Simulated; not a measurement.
# Σ3 (111) boundary in fcc Ag with Zr (substitutional): structure and resistance, part 2 of 2

Aim: the relaxed structure and the specific resistance of the Σ3 (111) boundary in fcc Ag with Zr (substitutional).

unnamed code; plane-wave DFT, PBE, PAW files; relaxation of a bicrystal slab with its lowest layers held; PAW set soft_1 (the session's first sound run).

So far. Step 2 (Relaxing the bicrystal): The largest force component on a free atom ends at 0.019 eV/Å, under the tolerance of 0.03, after 6 steps.

### 3. Transmission across the boundary

This step: plane-wave DFT, PBE, PAW files; ballistic transport by layer matching (Landauer), zero bias; boundary relaxed in a short slab, bulk layers laid on; PAW set soft_1.

System of this step: Σ3 (111) boundary in fcc Ag with Zr (substitutional). The cell holds 38 atoms: 37 Ag and 1 Zr. Cell: a = 5.779 Å, b = 2.889 Å, c = 50.943 Å, α = 90.0°, β = 90.0°, γ = 120.0°. It derives from Ag. Regions: lower grain, 16 atoms (16 Ag); boundary, 10 atoms (9 Ag and 1 Zr); upper grain, 12 atoms (12 Ag). Vacuum lies along c.

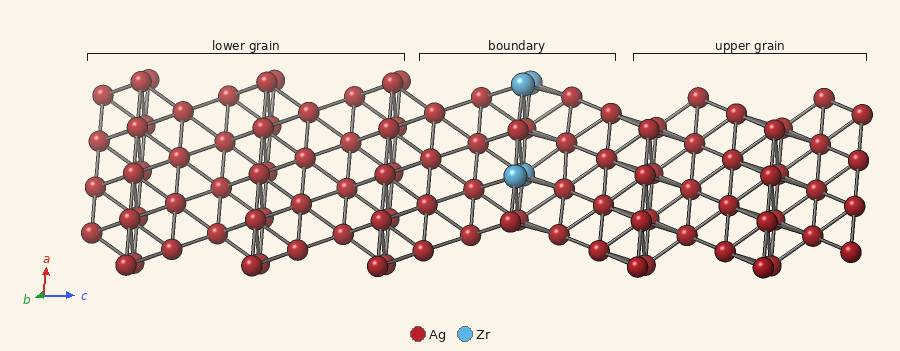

The cell of this step (silver red, zirconium blue). 2×1×1 cells are drawn. Some periodic images of atoms are drawn too.

Contents of input.yaml:

```yaml
crystal:
  lattice:
    - [5.7787594586, 0.0, 0.0]
    - [-1.4446898646, 2.5022762467, 0.0]
    - [0.0, 0.0, 50.9430868483]
  atoms:
    - { symbol: Ag, position: [-1.6666666666, -6.6666666667, 0.0785189954] }
    - { symbol: Ag, position: [-1.1666666666, -6.6666666667, 0.0785189954] }
    - { symbol: Ag, position: [-1.4999999999, -6.0000000001, 0.1248288838] }
    - { symbol: Ag, position: [-0.9999999999, -6.0000000001, 0.1248288838] }
    - { symbol: Ag, position: [-1.3333333333, -5.3333333334, 0.1711387723] }
    - { symbol: Ag, position: [-0.8333333333, -5.3333333334, 0.1711387723] }
    - { symbol: Ag, position: [-1.1666666666, -4.6666666667, 0.2174486608] }
    - { symbol: Ag, position: [-0.6666666666, -4.6666666667, 0.2174486608] }
    - { symbol: Ag, position: [-1.0, -4.0, 0.2637585492] }
    - { symbol: Ag, position: [-0.5, -4.0, 0.2637585492] }
    - { symbol: Ag, position: [-0.8333333333, -3.3333333333, 0.3100684377] }
    - { symbol: Ag, position: [-0.3333333333, -3.3333333333, 0.3100684377] }
    - { symbol: Ag, position: [-0.6666666666, -2.6666666667, 0.3563783262] }
    - { symbol: Ag, position: [-0.1666666666, -2.6666666667, 0.3563783262] }
    - { symbol: Ag, position: [-0.5, -2.0, 0.4026882146] }
    - { symbol: Ag, position: [0.0, -2.0, 0.4026882146] }
    - { symbol: Ag, position: [0.6666666667, 0.6666666667, 0.4489981031] }
    - { symbol: Ag, position: [0.1666666667, 0.6666666667, 0.4489981031] }
    - { symbol: Ag, position: [0.8305594142, 0.3305594142, 0.4966076924] }
    - { symbol: Ag, position: [0.3296771576, 0.3296771576, 0.497048023] }
    - { symbol: Zr, position: [-0.0106925851, -0.0106925851, 0.5466282146] }
    - { symbol: Ag, position: [0.4920808641, -0.0079191359, 0.5453796883] }
    - { symbol: Ag, position: [0.8408146992, 0.3408146992, 0.5964833567] }
    - { symbol: Ag, position: [0.3426396625, 0.3426396625, 0.5948770128] }
    - { symbol: Ag, position: [0.6737758665, 0.6737758665, 0.6439340716] }
    - { symbol: Ag, position: [0.1769505098, 0.6769505098, 0.6433092761] }
    - { symbol: Ag, position: [-0.4913034785, -1.9913034785, 0.6899315623] }
    - { symbol: Ag, position: [0.0086965215, -1.9913034785, 0.6899315623] }
    - { symbol: Ag, position: [-0.6579701452, -2.6579701452, 0.7362414508] }
    - { symbol: Ag, position: [-0.1579701452, -2.6579701452, 0.7362414508] }
    - { symbol: Ag, position: [-0.8246368118, -3.3246368119, 0.7825513392] }
    - { symbol: Ag, position: [-0.3246368118, -3.3246368119, 0.7825513392] }
    - { symbol: Ag, position: [-0.9913034785, -3.9913034786, 0.8288612277] }
    - { symbol: Ag, position: [-0.4913034785, -3.9913034786, 0.8288612277] }
    - { symbol: Ag, position: [-1.1579701452, -4.6579701452, 0.8751711162] }
    - { symbol: Ag, position: [-0.6579701452, -4.6579701452, 0.8751711162] }
    - { symbol: Ag, position: [-1.3246368118, -5.3246368119, 0.9214810046] }
    - { symbol: Ag, position: [-0.8246368118, -5.3246368119, 0.9214810046] }
kpoints:
  mp_grid: { grid: [10, 10, 1] }
hamiltonian:
  xc: pbe
  pseudopotentials: { kind: paw, paw: { folder: soft_1 } }
scf:
  occupations: { method: fermi_dirac, width: 0.1 }
output:
  transmission:
    leads: [[10, 12], [28, 30]]
    kmesh: [24, 24]
    e_range: [-0.1, 0.1]
    de: 0.05
  write_potential: true
  write_density: true
  volumetric_format: npy
  elf: true
```

Run with:

```console
dft run input.yaml --threads 4 --pin off --max-ram 15360MiB --backend cpu --events-out ev --progress --plain --runs-dir out
```

Numbers of over 12 decimals in the logs are rounded to 6 here.

Output:

```text
[...]
Crystal: 38 atoms, lattice volume = 736.640 Å³
Basis set: ecut = 420 eV, 14411 PW (Γ)
Bands: 429, of which v1, the nominal top of the filled ones, is band 358 counted from 1 (357 counted from 0)
Symmetry: 2 space group operations
[...]
k-points: 36 of 100 (time reversal used)
[...]
SCF iter   1: F=—  HF=-285047.120574 eV  |F-HF|=—  |Δ(HF+E_count)|=         —  Δρ=7.39e-2  dr2=2.83e2  ethr=3.10e-3  ⟨swp⟩=4.8  Hψ=46237  notcnv=0  defer=1374
[...]
SCF iter  11: F=-285034.821740 eV  HF=-285034.821740 eV  |F-HF|=8.15e-10  |Δ(HF+E_count)|=   2.42e-8  Δρ=2.09e-6  dr2=2.78e-8  ethr=1.40e-11  ⟨swp⟩=11.4  Hψ=66678  notcnv=0
SCF 1 converged in 11 iterations: F = -285034.821740 eV  dr2 = 2.78e-8
[...]
transmission: 660 of 6591 steps passed
transmission: 1324 of 6591 steps passed
[...]
transmission: 6591 of 6591 steps passed
WARN: The output density's exchange-correlation potential varies sharply where the density is thin. Do not read a vacuum level from v_tot or v_xc, or from such a field of the output density. On a cell that repeats whose density bears no net charge and no dipole along the vacuum's axis use v_es (v_loc + v_h of the components); under efield.dipole_correction with no amplitude use v_es + v_field, which holds any externa [...]
SCF converged after 11 iterations
Free energy (F): -285034.821740 eV
[...]
Internal energy: -285034.432520 eV  (E = F + TS)
E sigma→0 (E₀):  -285034.627130 eV
Entropy (-TS):   -0.389220 eV (-10.243 meV/atom)
Fermi energy:    14.755818 eV
[...]
--- Band table (eV; the first three rows and the last of 36) ---
  k-point 0: bands = [... 354 lower, 13.6249, 13.9687, 14.1421, 14.4455, 14.5273, 14.6074, 14.6644, 14.7275, ... 67 higher]
  k-point 1: bands = [... 354 lower, 14.0274, 14.3275, 14.3578, 14.4298, 14.5140, 14.5786, 14.6760, 14.7851, ... 67 higher]
  k-point 2: bands = [... 354 lower, 14.2733, 14.3637, 14.4405, 14.5701, 14.6197, 14.7342, 14.9210, 15.0472, ... 67 higher]
  k-point 35: bands = [... 354 lower, 15.1781, 15.3151, 15.4263, 15.6025, 15.8341, 15.9933, 16.1581, 16.2188, ... 67 higher]
--- Transmission ---
  basis      : 125 plane waves across, 39 finite elements along
  points     : 169, standing for a mesh of 24 x 24
  energies   : 5 from -0.100000 to 0.100000 eV about the Fermi level, 0.050000 eV apart; the leads are filled to 0.000000 eV, and channels, transmission and decay are at 0.000000 eV
  crystal 0  : Ag2, at the sites [10, 12], period 2.3592 Å, over 21.23 Å; its Hamiltonian steps by up to 8.5 meV
    offset         : up to 0.0000 Å between an atom of the period and one for which it stands
    channels       : 1.623264e0 a spin
    conductance    : none, the energies end too early or step too widely for 300 K: set another output.transmission.e_range or a lower de, or, where they end at an eighth of basis.ecutwfc, a higher one
[...]
channels       : 1.623264e0 a spin
[...]
junction   : crystal 0 to crystal 1, 13.92 to 39.38 Å
    transmission   : 8.644100e-1 a spin
[...]
```

Run time: 25 min. Hardware: 4 threads of Arm Neoverse V1, shared host; peak memory 13 GiB.

Numbers from this step:

* free energy: -285034.8217 eV
* energy at zero smearing: -285034.6271 eV
* Fermi energy: 14.76 eV
* cell area: 14.46 Å²
* transmission per spin nearest the Fermi level: 0.8644
* open channels per spin nearest the Fermi level: 1.623
* open channels per spin, upper lead: 1.623
* step of the lead's potential: 8.5 meV
* step of the upper lead's potential: 16.3 meV

Per spin. Transmission, zone mean against energy, zero at the Fermi level:

| energy (eV) | transmission, zone mean |
| --- | --- |
| -0.1000 | 0.832 |
| -0.0500 | 0.858 |
| 0.0000 | 0.864 |
| 0.0500 | 0.866 |
| 0.1000 | 0.867 |

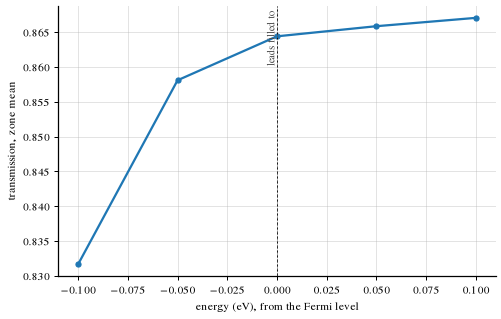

Transmission, zone mean against energy.

Per spin. Open channels, zone mean against energy, zero at the Fermi level:

| energy (eV) | lead | upper lead |
| --- | --- | --- |
| -0.1000 | 1.60 | 1.61 |
| -0.0500 | 1.62 | 1.62 |
| 0.0000 | 1.62 | 1.62 |
| 0.0500 | 1.62 | 1.62 |
| 0.1000 | 1.62 | 1.62 |

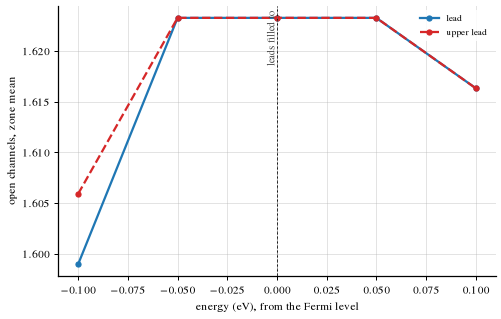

Open channels, zone mean, plotted against energy.

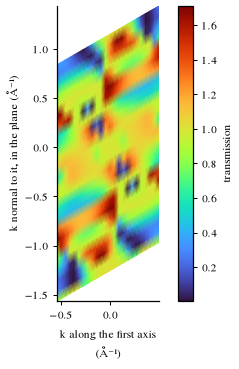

Transmission over k1 and k2. At 0.0000 eV from the Fermi level.

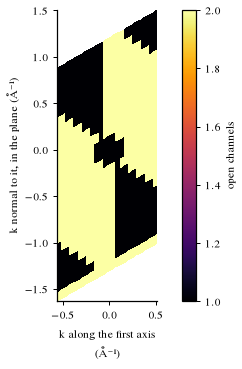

Open channels over k1 and k2. At 0.0000 eV from the Fermi level.

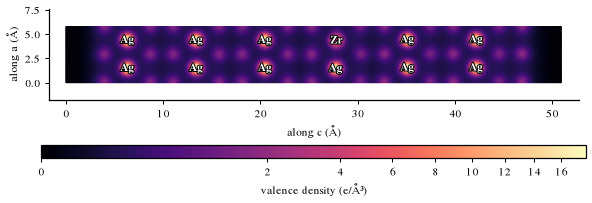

Valence density in the ca plane at fractional y = 0.000, with atoms of Ag and Zr within 0.2 Å of it. It is the smooth field of the valence electrons, not physical close to the nuclei. The map starts off the cell's origin, so that atoms lie inside it. The colour scale is stretched toward low values.

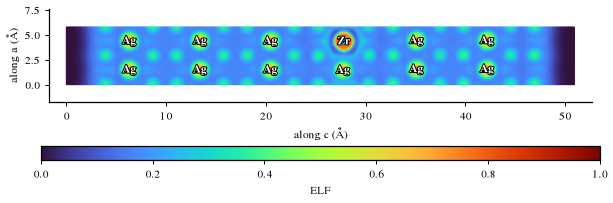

ELF in the ca plane at fractional y = 0.000, with atoms of Ag and Zr within 0.2 Å of it. It is the smooth field of the valence electrons, not physical close to the nuclei. The map starts off the cell's origin, so that atoms lie inside it.

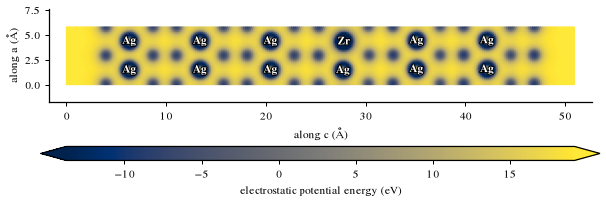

Electrostatic potential energy in the ca plane at fractional y = 0.000, with atoms of Ag and Zr within 0.2 Å of it. With pseudopotentials it is smooth inside the atoms' cores, unlike the true potential. The map starts off the cell's origin, so that atoms lie inside it.

Over the solved energies the transmission per spin lies between 0.832 and 0.867, out of 1.62 channels of the lead on average (up to 1.62).

### 4. Specific resistance

This step: plane-wave DFT, PBE, PAW files; ballistic transport by layer matching (Landauer), zero bias; specific resistance of the boundary; PAW set soft_1.

Numbers from this step:

```yaml
area_resistance: 1.023 fΩ m²
t_over_the_leads_mean_channel_count: 0.5300
```

Averaged over the energies near the Fermi level, 53.0 % of the channels pass, which makes 1.02 fΩ m².

By hand, with T and the leads' channels N averaged over the energies near the Fermi level: RA = A (h/2e²)(1/T − ½[1/N₁ + 1/N₂]) = 14.46×10⁻²⁰ m² × 12 906 Ω × (1/0.8574 − ½[1/1.617 + 1/1.618]) = 1.02 fΩ m².

### 5. What came out

- specific resistance of the boundary: 1.02 fΩ m²
- share of channels that pass: 0.530

**Reading.** The boundary has a specific resistance of 1.0 fΩ m². The boundary reflects 47 % of the channels; 1.0 fΩ m² is 10×10⁻¹² Ω·cm². That equals the resistance of 63 nm of bulk Ag at 300 K (measured 1.629 µΩ cm, CRC Handbook of Chemistry and Physics, 84th ed., 2003, Electrical Resistivity of Pure Metals). One Zr in 14.5 Å² of boundary is a high coverage. One starting structure was relaxed; another shift or atom count at the boundary may lie lower.

[Logs are printed without paths, hosts, clocks, repeated set-up lines and the standing remarks that a program may print on its own settings, such as how far it seeks lower states.]

[Hosts, paths, dates, database ids (printed as entryN), source tags and the programs' standing remarks are cut or masked in the printed files.]
